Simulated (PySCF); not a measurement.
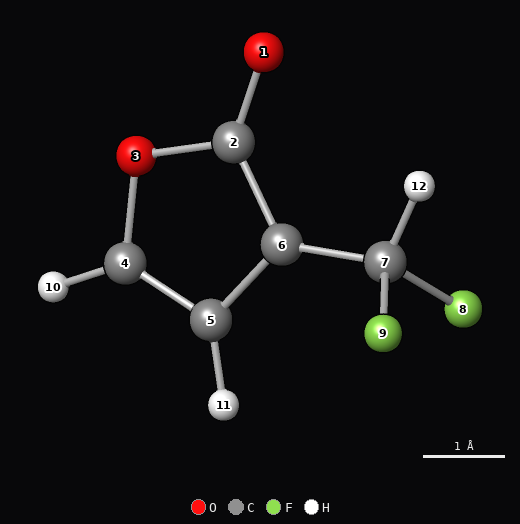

*The input geometry (ball-and-stick view, seen at a tilt; atoms are numbered from 1 in the order of the input).*

# C5H3F2O2 (charge −1): NMR shielding calculation

C5H3F2O2, charge −1, computed with GIAO PBE0/IGLO-II NMR shielding, non-relativistic, gas phase (PySCF 2.14.0).

The geometry comes from this level: GFN2-xTB. It belongs to a series of runs on one base structure; here: PBE0/IGLO-II; grid level 4. Figures and captions count atoms from 1; the log counts them from 0 in places.

### The input
```
{"job": {"kind": "nmr", "xc": "PBE0", "basis": "IGLO-II", "pop": false, "grid": 4}, "charge": -1, "multiplicity": 1}
O      0.040607     1.562641     1.876380
C      0.402220     0.968532     0.855519
O      1.610382     1.270683     0.239894
C      1.732299     0.456235    -0.857712
C      0.661037    -0.357107    -0.979090
C     -0.209385    -0.053809     0.103117
C     -1.496579    -0.631453     0.447179
F     -1.477770    -2.006278     0.671136
F     -2.467474    -0.524034    -0.545516
H      2.624349     0.572497    -1.444289
H      0.493289    -1.092288    -1.744793
H     -1.911778    -0.166304     1.352147
```

The first line tells a small driver script what to run in PySCF; the rest is the geometry in Å.

Hardware: 1 CPU thread, shared host.

Run as:
```bash
OMP_NUM_THREADS=1 python <driver script> task.json out
```

### What the program printed
```
coarse grid: 11640 points
cycle   1  E = -541.8438024860  dE =  1.723e+00  |g| = 1.131e+00  |ddm| = 3.133e+00
cycle   2  E = -541.3922246077  dE =  4.516e-01  |g| = 1.943e+00  |ddm| = 2.737e+00
cycle   3  E = -542.0482704858  dE = -6.560e-01  |g| = 3.527e-01  |ddm| = 2.130e+00
cycle   4  E = -542.0719239066  dE = -2.365e-02  |g| = 9.529e-02  |ddm| = 3.209e-01
cycle   5  E = -542.0731732879  dE = -1.249e-03  |g| = 3.409e-02  |ddm| = 6.884e-02
cycle   6  E = -542.0733899412  dE = -2.167e-04  |g| = 1.210e-02  |ddm| = 3.165e-02
cycle   7  E = -542.0734169558  dE = -2.701e-05  |g| = 4.043e-03  |ddm| = 1.100e-02
cycle   8  E = -542.0734207067  dE = -3.751e-06  |g| = 9.100e-04  |ddm| = 3.972e-03
final grid: 304360 points
cycle   9  E = -542.0903572660  dE = -8.119e-05  |g| = 1.361e-02  |ddm| = 2.493e-02
cycle  10  E = -542.0902998793  dE =  5.739e-05  |g| = 2.237e-02  |ddm| = 2.207e-02
cycle  11  E = -542.0903873398  dE = -8.746e-05  |g| = 2.092e-03  |ddm| = 1.621e-02
cycle  12  E = -542.0903881945  dE = -8.547e-07  |g| = 6.835e-04  |ddm| = 2.167e-03
cycle  13  E = -542.0903882766  dE = -8.208e-08  |g| = 1.759e-04  |ddm| = 5.250e-04
cycle  14  E = -542.0903882822  dE = -5.600e-09  |g| = 6.105e-05  |ddm| = 1.533e-04
cycle  15  E = -542.0903882827  dE = -5.396e-10  |g| = 2.620e-05  |ddm| = 5.700e-05
```

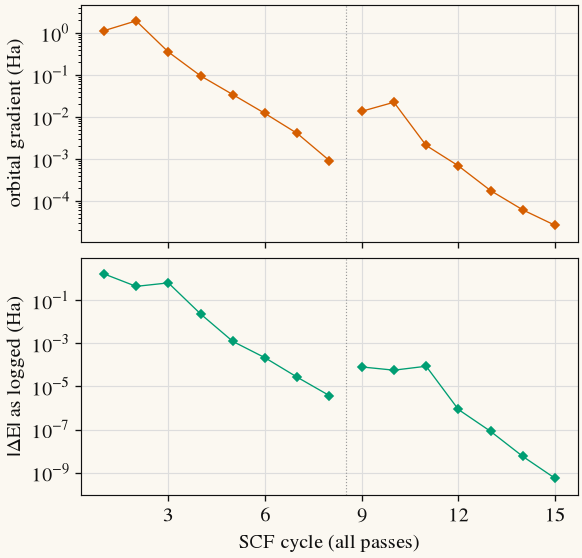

*Convergence of the self-consistent field: orbital gradient and size of the energy change against the SCF cycle. The dotted line marks the change from a coarse to the final integration grid.*

The first 8 cycles use a coarse grid, the final grid takes over at cycle 9, and the field converges after 15 cycles in all.

```
converged SCF energy = -542.0903882827

GIAO shielding tensors (ppm)
atom      isotropic    diamagn.    paramagn.     s11        s22        s33       span
  0 O       88.796     402.367    -313.571    -54.762     -3.123    324.273    379.036
  1 C       15.578     250.512    -234.934    -63.051     54.854     54.933    117.984
  2 O       60.993     398.421    -337.429    -95.669     83.826    194.821    290.490
  3 C       70.265     253.850    -183.586      5.946     91.723    113.125    107.179
  4 C       75.887     251.144    -175.257    -16.345     81.229    162.778    179.123
  5 C      109.209     257.918    -148.709     81.097     93.621    152.909     71.812
  6 C       62.920     236.028    -173.108     36.422     71.752     80.586     44.164
  7 F      290.961     474.068    -183.108    155.810    353.049    364.024    208.214
  8 F      291.306     474.056    -182.751    156.222    353.031    364.664    208.443
  9 H       26.284      31.413      -5.129     24.073     26.300     28.480      4.407
 10 H       26.062      31.726      -5.664     25.127     25.383     27.676      2.549
 11 H       25.368      29.668      -4.300     23.293     24.960     27.849      4.556
```

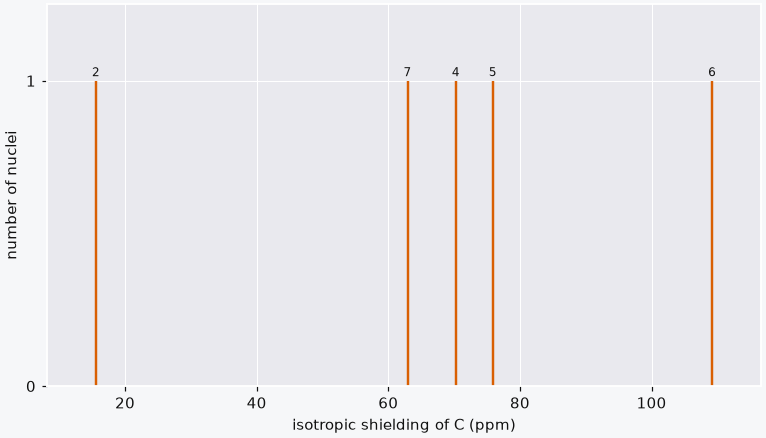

*Isotropic shieldings of the carbon nuclei in this fixed geometry, labelled by atom number; shielding grows to the right, so chemical shift grows to the left.*

The least shielded is C2 (15.6 ppm), the most shielded C6 (109.2 ppm).

### Summary

```tsv
quantity	value
outcome	converged
total energy	−542.090388 hartree
HOMO	−0.43 eV
LUMO	5.42 eV
isotropic shielding, O	61.0 to 88.8 ppm
isotropic shielding, C	15.6 to 109.2 ppm
isotropic shielding, F	291.0 to 291.3 ppm
isotropic shielding, H	25.4 to 26.3 ppm
wall time	33 s
peak memory	0.92 GiB
```

### Notes

Settings chosen away from the usual ones: PBE0/IGLO-II; grid level 4.

Hardware used: one thread of Arm Neoverse V2. The machine was shared with other jobs.
